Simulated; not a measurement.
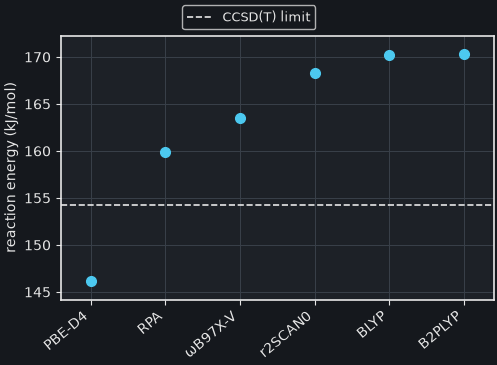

Electronic reaction energy of BHSF₂ (FB(F)S) + CH₆Si (C[SiH3]) → CH₆BFSSi (C[SiH2]B(F)S) + HF (F) (SMILES in brackets) at several levels (functionals in def2-TZVPP unless a basis is named), isolated molecules at PBE0-D4 triple-zeta geometries, minima by their frequencies, no zero-point or thermal terms. The line is frozen-core CCSD(T) at the basis limit (MP2 extrapolated from triple and quadruple zeta, plus CCSD(T) less MP2 in a smaller set). RPA and B2PLYP hold a correlation term that converges slowly with the basis, so part of the distance to the limit is basis error. No dispersion term is added to r2SCAN0, BLYP and B2PLYP. The limit lies 6.9 kJ/mol from CCSD(T)/def2-TZVPP, so the line itself is uncertain by a part of that.

> What range do the values span, the line included?

From 146.1 kJ/mol (PBE-D4) to 170.3 kJ/mol (B2PLYP).

> Which level comes closest to the line (CCSD(T) limit), and which misses most?

Closest RPA (159.9 kJ/mol), against 154.2 kJ/mol; farthest B2PLYP (170.3 kJ/mol).

Caveats: one conformer of each flexible molecule.
